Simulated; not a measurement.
# Single-point calculation of GdZn

System: GdZn (4 atoms in the cell).
Method: DFT PBE+U, scalar-relativistic, plane waves, PAW, Ueff = 7 eV on Gd f, spin-polarised.

It belongs to a series of runs on one base structure; here: antiferromagnetic, doubled cell, propagation vector (0, 1/2, 1/2). Figures and captions count atoms from 1; the log counts them from 0 in places.

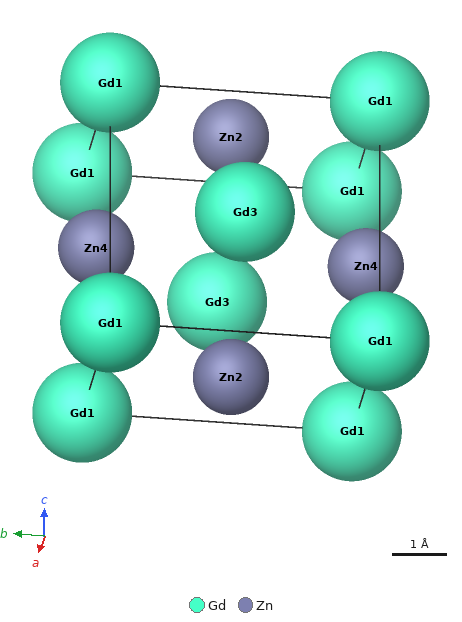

**Figure 1.** The structure (spheres-only view of the reduced cell, seen at an oblique angle; atoms are numbered from 1 in the order of the input).

### Summary

| quantity | value |
| --- | --- |
| outcome | converged |
| space group (tolerance 0.01 Å) | Pm-3m (221) |
| electrons treated | 60 |
| free energy | −25303.5253 eV |
| Fermi energy | 12.050 eV |
| gap on the k-point mesh | none (metallic) |
| net moment of the cell | 0.00 μB |
| integrated absolute moment | 15.05 μB |
| pressure | −0.09 GPa |
| largest force (length of the vector) | under 0.001 eV/Å |
| hardware | 4 threads of Intel Xeon @ 2.50GHz (Skylake/Cascade Lake), 12 GiB of memory available, shared host |
| wall time | 9.8 s (CPU time 35 s) |
| peak memory | 0.82 GiB |

DFT+U on an f shell has many self-consistent states, and spin–orbit coupling is left out here.

### The input
```yaml
crystal:
  lattice:
    - [3.6180013998, 0.0, 0.0]
    - [0.0, 3.6180013998, 3.6180013998]
    - [0.0, 0.0, 7.2360027996]
  atoms:
    - { symbol: Gd, position: [0.0, 0.0, 0.0], spin: 7.0 }
    - { symbol: Zn, position: [0.5, 0.5, 0.0] }
    - { symbol: Gd, position: [0.0, 0.0, 0.5], spin: -7.0 }
    - { symbol: Zn, position: [0.5, 0.5, 0.5] }
basis:
  ecutwfc: 420
  ecutrho_ratio: 4
kpoints:
  mp_grid: { grid: [8, 8, 4] }
hamiltonian:
  xc: pbe
  hubbard: { sites: [{ species: Gd, l: f, u_eff: 7.0 }] }
scf:
  occupations: { method: gaussian, width: 0.05 }
  lower_state_search: "off"
output:
  forces: true
  stress: true
  eigenvalues: true
  populations: true
  hubbard: { sites: [{ species: Gd, l: f }] }
magnetization:
  spin_polarized: true
checkpoint:
  read: start.run
  write: ck
  compress: false
  write_wavefunctions: false
  write_every: 100000
```

Command:
```bash
dft run input.yaml --threads 4 --pin off --max-ram 9216MiB --backend cpu --events-out ev --progress --plain --runs-dir out
```

### Log
```
Gd: projections on atomic orbitals take those of the free atom [Kr 4d10] 4f7 5s2 5p6 5d1 6s2, of charge +0.00 (hamiltonian.pseudopotentials.projection_atoms); the dataset's partial waves leave at most 2.5e-4 of an orbital's norm unspanned inside its sphere
Zn: projections on atomic orbitals take those of the free atom [Ar] 3d10 4s2, of charge +0.00 (hamiltonian.pseudopotentials.projection_atoms); the dataset's partial waves leave at most 6.8e-7 of an orbital's norm unspanned inside its sphere
Engine: dft, x86_64-unknown-linux-gnu
Pseudopotentials: kind: paw
Pseudopotential: Gd, paw, valence charge 18, recommended cutoff 420 eV (normal), Gd.paw
Pseudopotential: Zn, paw, valence charge 12, recommended cutoff 420 eV (normal), Zn.paw
Functional definition: PBE
  parameter kappa = 0.804
  parameter beta = 0.06672455060314922
  exchange = pbe_x(kappa = kappa, mu = beta*pi^2/3)
  correlation = pbe_c(beta = beta)
Crystal: 4 atoms, lattice volume = 94.719 Å³
Basis set: ecut = 420 eV, 1877 PW (Γ), exchange–correlation on 50×72×100 points (8 copies of the dense FFT grid, shifted against one another)
Bands: 45, of which v1, the nominal top of the filled ones, is band 30 counted from 1 (29 counted from 0)
Symmetry: 16 space group operations
Space group: P4/mmm (ITA 123), of the structure as read, at distance tolerance 4.6e-5 Å
Magnetic group: BNS 123.349 (UNI 1009), of the structure as read, at distance tolerance 4.6e-5 Å
k-points: 45 of 256
Non-local potential: Gd, projectors of the file, l = 0: 3, l = 1: 2, l = 2: 2, l = 3: 3
Non-local potential: Zn, projectors of the file, l = 0: 2, l = 1: 2, l = 2: 3, l = 3: 1
PAW form: soft (Blöchl's): semilocal exchange-correlation on the pseudo side does not see the compensation charge
PAW one-centre angular grid: Gd, 590 points (default); XC on 64 Gauss nodes
PAW one-centre angular grid: Zn, 590 points (default); XC on 64 Gauss nodes
Initial density: read from a saved state, or passed on in memory by an earlier SCF of this step, an earlier step, the calling program or the single point that the run made first
Stability of the state it starts from, as read at its close in the collinear treatment: not read negative (Ritz values of 1 − χ₀K, real part plus size of imaginary part, from 0.80 to 0.95, by its mixing steps under the symmetry group of the SCF that read it); its run was given moments
Starting moments: Σ|m| = 14 μB on 2 of 4 sites; this step starts from the density that it was given
Initial wavefunctions: pseudopotential atomic-orbital guess
Functional: x = pbe(κ = 0.804, μ = 0.2195149727645171), c = pbe(β = 0.06672455060314922)
the translation (0, 0, 0.5) carries every atom to within crystal.symmetry.tolerance of an atom of its element with the starting moment reversed, but both spin channels are solved: the run starts from a saved state that isn't shown to keep it, or this solve from the single point that its walk made first
iter 1 solved again at ethr=6.38e-6 eV; its pass at ethr=3.10e-3 eV (dr2=3.83e-3 eV) is discarded
SCF iter   1: F=—  HF=-25303.525710 eV  |F-HF|=—  |Δ(HF+E_count)|=         —  Δρ=1.05e-3 (↑1.05e-3 ↓1.05e-3)  dr2=3.88e-3  dr2_m=2.82e-4  M=-0.000 μB ∫|m|=15.079 μB  β_m=0.30  ethr=6.38e-6  ⟨swp⟩=2.7  Hψ=24263  notcnv=0
preconditioner: auto → Kerker (q_TF=auto, 2.528 Å⁻¹)  [metal: Δε(μ)=0.021 eV  Ē_g=12.741 eV  σ=0.050 eV  W_gap=0.23  n_scr=30 (ndim 8)  ℏωp=28.6 eV  f_vac=0.000  D(μ)=6.33/eV (n_scr^D=68)]
spin=Collinear: Kerker preconditioning applied to the charge; magnetization (m = ρ↑ − ρ↓) channel mixes plain (no charge-response kernel on spin).
SCF iter   2: F=—  HF=-25303.525525 eV  |F-HF|=—  |Δ(HF+E_count)|=   1.85e-4  Δρ=8.12e-4 (↑8.12e-4 ↓8.12e-4)  dr2=2.42e-3  dr2_m=1.65e-4  M=0.000 μB ∫|m|=15.073 μB  β_m=0.65  ethr=6.38e-6  ⟨swp⟩=1.0  Hψ=4050  notcnv=0
SCF iter   3: F=—  HF=-25303.525313 eV  |F-HF|=—  |Δ(HF+E_count)|=   2.12e-4  Δρ=1.26e-4 (↑1.26e-4 ↓1.26e-4)  dr2=4.72e-5  dr2_m=1.89e-6  M=-0.000 μB ∫|m|=15.050 μB  β_m=0.74  ethr=4.03e-6  ⟨swp⟩=2.1  Hψ=7552  notcnv=0
SCF iter   4: F=—  HF=-25303.525324 eV  |F-HF|=—  |Δ(HF+E_count)|=   1.09e-5  Δρ=5.60e-5 (↑5.58e-5 ↓5.60e-5)  dr2=6.26e-6  dr2_m=5.23e-7  M=-0.000 μB ∫|m|=15.047 μB  β_m=0.73  ethr=7.86e-8  ⟨swp⟩=2.1  Hψ=6760  notcnv=0
SCF iter   5: F=—  HF=-25303.525325 eV  |F-HF|=—  |Δ(HF+E_count)|=   1.21e-6  Δρ=1.64e-5 (↑1.64e-5 ↓1.64e-5)  dr2=4.79e-7  dr2_m=3.76e-8  M=-0.000 μB ∫|m|=15.046 μB  β_m=0.77  ethr=1.04e-8  ⟨swp⟩=2.0  Hψ=6502  notcnv=0
SCF iter   6: F=—  HF=-25303.525326 eV  |F-HF|=—  |Δ(HF+E_count)|=   3.37e-7  Δρ=1.21e-5 (↑1.21e-5 ↓1.21e-5)  dr2=3.90e-7  dr2_m=8.42e-9  M=-0.000 μB ∫|m|=15.046 μB  β_m=0.67  ethr=1.67e-10  ⟨swp⟩=7.7  Hψ=20027  notcnv=0
SCF iter   7: F=-25303.525326 eV  HF=-25303.525326 eV  |F-HF|=1.53e-9  |Δ(HF+E_count)|=   1.10e-7  Δρ=4.48e-6 (↑4.48e-6 ↓4.48e-6)  dr2=5.33e-8  dr2_m=2.67e-9  M=-0.000 μB ∫|m|=15.046 μB  ethr=1.67e-10  ⟨swp⟩=3.5  Hψ=15216  notcnv=0
SCF 1 converged in 7 iterations: F = -25303.525326 eV  dr2 = 5.33e-8
  greatest PAW one-centre occupation: 0.999 electrons in one spin orbital (limit 2), on the Gd atom at site 2 (counted from 0), in its partial waves of l = 0
```

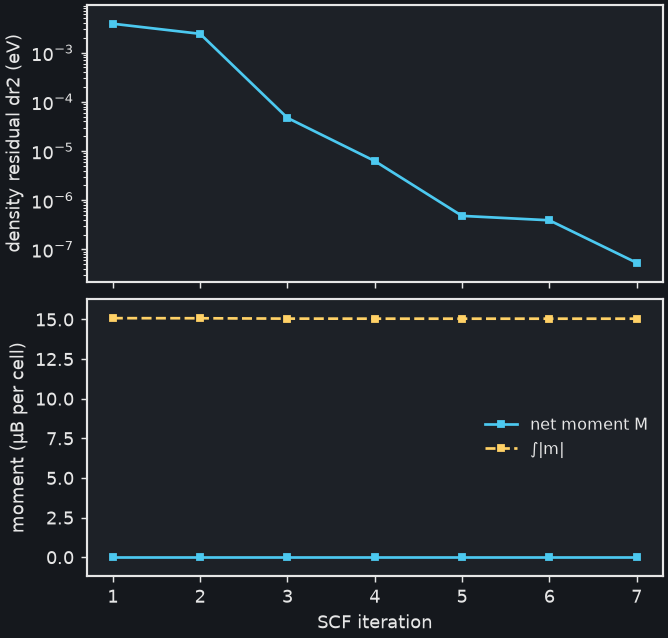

**Figure 2.** Convergence of the self-consistent field: density residual dr2 and magnetic moment against the SCF iteration. The residual falls at every step. The net moment stays at 0.0 μB per cell.

```
WARN: this result may not be the lowest state: it starts from a saved state, and a run that led to that state saw a lower one. See that run's warnings
SCF converged after 7 iterations
Magnetization: -0.0000 μB (30.0000 up, 30.0000 down)
Absolute magnetization: 15.0533 μB (∫|ρ↑−ρ↓|, with the PAW one-centre terms)
Spin contamination: 7.2729 ħ² per cell (⟨S²⟩ above its minimum at these occupations)
Per-site moments (μB) at R_I (Å): [(7.22557603666813, 1.2924784633012143), (-1.3682989335063797e-6, 1.2924784633012143), (-7.225585615930202, 1.2924784633012143), (-1.3682989336635168e-6, 1.2924784633012143)]
Free energy (F): -25303.525326 eV
Harris-Foulkes:  -25303.525326 eV  (|F-HF|=1.53e-9)
Internal energy: -25303.517304 eV  (E = F + TS)
E sigma→0 (E₀):  -25303.521315 eV
Entropy (-TS):   -0.008022 eV (-2.005 meV/atom)
Fermi energy:    12.050376 eV
--- Per-component energies (eV) ---
  E_band       = -0.621394
  E_kinetic    = 1071.796214
  E_local      = -7210.669743  (includes V_loc(G=0)·N_el)
  E_nonlocal   = 1786.954189
  E_hartree    = 2997.124815
  E_xc         = -744.333474
  E_vxc        = -613.857008  (∫ρ·V_xc dr)
  E_hubbard    = 0.092764  (on-site DFT+U / exact-exchange correction)
  E_vhub       = -48.868782  (the Hubbard potential's part of the band-sum identity)
  E_paw        = -16540.801005  (= ΣΔE_a)
  E_vpaw       = -980.216568  (= ΣTr[D̂ρ^β])
  E_aug_tail   = -0.000700  (compensation charges beyond the density's cutoff)
  E_ewald      = -6663.680364
  E_smearing   = -0.008022  (= −TS)
  E_closure    = 0.000000  (closes the sum)
  Σ components = -25303.525326   (vs F -25303.525326, Δ=0.00e0)
--- Forces (eV/Å), atoms counted from 1 ---
  atom   1  Gd    -0.00000000     0.00000000     0.00000000
  atom   2  Zn     0.00000000    -0.00000000    -0.00000000
  atom   3  Gd     0.00000000    -0.00000000     0.00000000
  atom   4  Zn    -0.00000000     0.00000000    -0.00000000
  max |Σ_I F_I| component: 4.73e-30 eV/Å
--- Stress (GPa, compression-positive) ---
       -0.500124      -0.000000      -0.000000
       -0.000000       0.111832       0.000000
        0.000000       0.000000       0.111832
  P = ⅓ Tr σ = -0.0922 GPa (-0.922 kbar)
--- Band table (eV; the first three rows and the last of 90) ---
  k-point 0 ↑: bands = ["-33.5212", "-30.3420", "-10.9063", "-10.9063", "-10.7196", "-8.5429", "-8.5429", "-8.2909", "3.2206", "3.2206", "3.2530", "3.2530", "3.2572", "3.2639", "3.2782", "4.9131", "4.9525", "4.9624", "5.0135", "5.0535", "5.0535", "5.1124", "5.1325", "5.1357", "5.1357", "5.2601", "7.9619", "11.5508", "11.8624", "12.1545", "12.1545", "12.5206", "14.7558", "14.7558", "15.3781", "15.3781", "15.4778", "15.5085", "15.5617", "15.5617", "15.5708", "16.4895", "16.7671", "16.7671", "17.0666"]
  k-point 1 ↑: bands = ["-33.5211", "-30.3421", "-10.9082", "-10.9013", "-10.7195", "-8.5630", "-8.5512", "-8.2916", "3.2147", "3.2201", "3.2472", "3.2527", "3.2538", "3.2629", "3.2770", "4.9693", "4.9914", "5.0011", "5.0298", "5.0665", "5.0900", "5.1157", "5.1252", "5.1476", "5.2182", "5.5788", "7.8631", "10.7349", "11.9269", "11.9515", "12.1587", "13.3124", "14.3082", "14.3559", "14.8666", "15.1919", "15.3416", "15.4781", "15.5599", "15.5715", "15.6021", "15.6680", "15.7792", "16.5099", "17.0917"]
  k-point 2 ↑: bands = ["-33.5209", "-30.3421", "-10.9101", "-10.8961", "-10.7194", "-8.5829", "-8.5597", "-8.2922", "3.2087", "3.2196", "3.2417", "3.2501", "3.2522", "3.2619", "3.2762", "5.0211", "5.0355", "5.0435", "5.0759", "5.0906", "5.1034", "5.1110", "5.1150", "5.1367", "5.1499", "6.7437", "6.8634", "10.8953", "11.6305", "12.0169", "12.1406", "12.8957", "13.8225", "13.9728", "14.7753", "14.9991", "15.2956", "15.4122", "15.5605", "15.5855", "15.6429", "15.6868", "15.6971", "16.1838", "17.1894"]
  k-point 44 ↓: bands = ["-33.5013", "-30.3173", "-11.0771", "-10.8785", "-10.8785", "-8.7217", "-8.4941", "-8.4941", "3.2155", "3.2386", "3.2391", "3.2514", "3.2514", "3.2750", "3.2750", "4.9346", "4.9525", "5.0052", "5.0052", "5.0474", "5.0545", "5.0545", "5.0605", "5.2632", "5.2632", "7.9577", "7.9577", "11.8621", "12.0943", "12.1385", "12.1676", "12.1676", "12.4645", "14.4355", "14.8769", "14.8769", "15.4067", "15.4141", "15.4929", "15.5573", "15.5573", "15.5928", "15.6450", "15.6450", "17.6800"]
Occupation matrices written to [file]
--- Löwdin populations: 4 sites ---
  site symbol       q [e]    m [muB]
     0     Gd     18.6187     7.5634
     1     Zn     11.0281     0.0000
     2     Gd     18.6187    -7.5634
     3     Zn     11.0281     0.0000
  spilling = 0.011771 (of n_electrons = 60.000000)
--- Occupation matrices: 2 shells (run DFT+U table (all-electron-ortho-atomic); ε = 5.50e-5) ---
  Gd0 f_4F: site group Oh (m-3m); on the run's cell D4h (4/mmm)
  Gd0 f_4F up     Tr n = 6.9972  λ = 0.999 0.999 1.000 1.000 1.000 1.000 1.000  [4× xyz 0.25 (T1u 0.75) T1u(0.75)/Eu(0.50) | 3× z(x2-y2) 0.33 (T2u 1.00) T2u(1.00)/Eu(0.67)]
  Gd0 f_4F dn     Tr n = 0.0105  λ = 0.001 0.001 0.001 0.001 0.002 0.002 0.003  [2× z3 0.50 (T1u 0.99) T1u(0.99)/Eu(1.00) | x(x2-3y2) 0.62 (T1u 1.00) T1u(1.00)/A2u(1.00) | xyz 1.00 (A2u 1.00) A2u(1.00)/B1u(1.00) | 2× z(x2-y2) 0.50 (T2u 0.99) T2u(0.99)/Eu(1.00) | xz2 0.63 (T2u 1.00) T2u(1.00)/B2u(1.00)]
  Gd2 f_4F: site group Oh (m-3m); on the run's cell D4h (4/mmm)
  Gd2 f_4F up     Tr n = 0.0105  λ = 0.001 0.001 0.001 0.001 0.002 0.002 0.003  [2× z3 0.50 (T1u 0.99) T1u(0.99)/Eu(1.00) | x(x2-3y2) 0.62 (T1u 1.00) T1u(1.00)/A2u(1.00) | xyz 1.00 (A2u 1.00) A2u(1.00)/B1u(1.00) | 2× z(x2-y2) 0.50 (T2u 0.99) T2u(0.99)/Eu(1.00) | xz2 0.63 (T2u 1.00) T2u(1.00)/B2u(1.00)]
  Gd2 f_4F dn     Tr n = 6.9972  λ = 0.999 0.999 1.000 1.000 1.000 1.000 1.000  [4× xyz 0.25 (T1u 0.75) T1u(0.75)/Eu(0.50) | 3× z(x2-y2) 0.33 (T2u 1.00) T2u(1.00)/Eu(0.67)]
  Tr n, λ and their labels are of the run-group-symmetrised matrices; stabiliser: 32 of 64 elements of G0×{1,Θ} (closed), max defect 2.1e-8 at τ = 1.2e-5
```

### File populations.tsv
```
# site	symbol	l	j	q_up	q_dn
# orbitals = lowdin
# n_electrons = 60.000000
# spilling = 0.011771
# projection_atom_Gd: [Kr 4d10] 4f7 5s2 5p6 5d1 6s2
# projection_atom_Zn: [Ar] 3d10 4s2
0	Gd	0_5S	-	0.986416	0.988382
0	Gd	0_6S	-	0.466613	0.426347
0	Gd	1_5P	-	2.991687	2.986946
0	Gd	2_5D	-	1.648360	1.113803
0	Gd	3_4F	-	6.998001	0.012187
1	Zn	0_4S	-	0.541476	0.541476
1	Zn	2_3D	-	4.972594	4.972594
2	Gd	0_5S	-	0.988382	0.986416
2	Gd	0_6S	-	0.426347	0.466613
2	Gd	1_5P	-	2.986946	2.991687
2	Gd	2_5D	-	1.113793	1.648372
2	Gd	3_4F	-	0.012187	6.998001
3	Zn	0_4S	-	0.541476	0.541476
3	Zn	2_3D	-	4.972594	4.972594
```

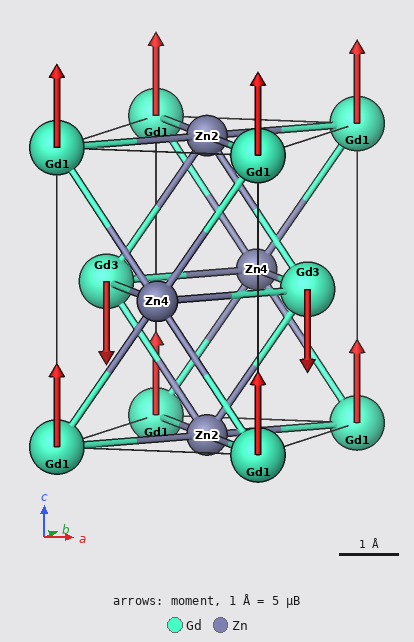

**Figure 3.** Magnetic moments of the sites as red arrows (ball-and-stick view of the reduced cell, seen slightly off an axis; atoms are numbered from 1 in the order of the input); small moments hardly show. The run is collinear, so the axis drawn is arbitrary. Site moments: Gd3 (−7.23 μB); Gd1 (7.23 μB). They are counted near the atoms and needn't add up to the moment of the cell.
